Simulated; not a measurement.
# How the atoms of AlH₃ vibrate

AlH₃ (space group Pm3̄m, No. 221). The arrows show how the atoms move in two of the vibrations at the zone centre; half a period later all arrows turn round. Modes computed with LDA by linear response (a plane-wave cutoff of 1007 eV and 12 × 12 × 12 k-points), at the computed lattice constants.

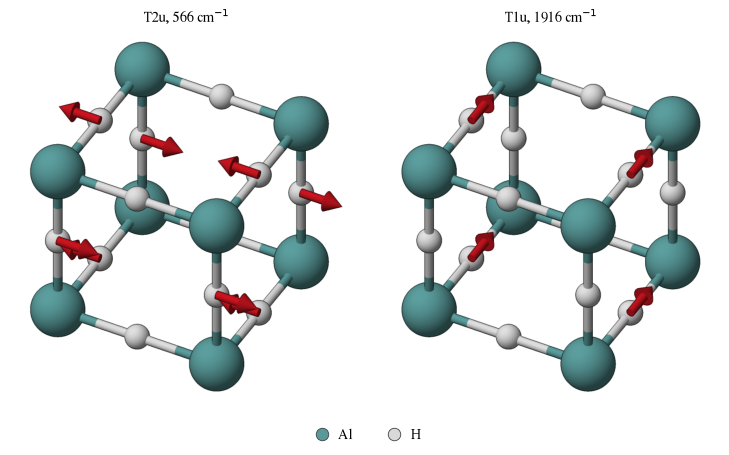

- The T2u mode at 566 cm⁻¹ is threefold, so the motion can also point elsewhere; in it the Al atom stays at rest and the H atoms move.
- The T1u mode at 1916 cm⁻¹ is threefold, so the motion can also point elsewhere; in it H has 98 % of the kinetic energy. It absorbs infrared light.
- For polar vibrations these are the transverse frequencies; the longitudinal partner, which the crystal's own electric field lifts, lies higher.

This is a hypothetical crystal: its structure was drawn up for calculations, not measured.

Measured cost: 2.3 min on 2 threads of Intel Xeon at 2.70GHz, shared host (DFPT phonons and Raman tensors, LDA, AlH3, 4 atoms, k-mesh 12×12×12, cutoff 1006.8 eV).
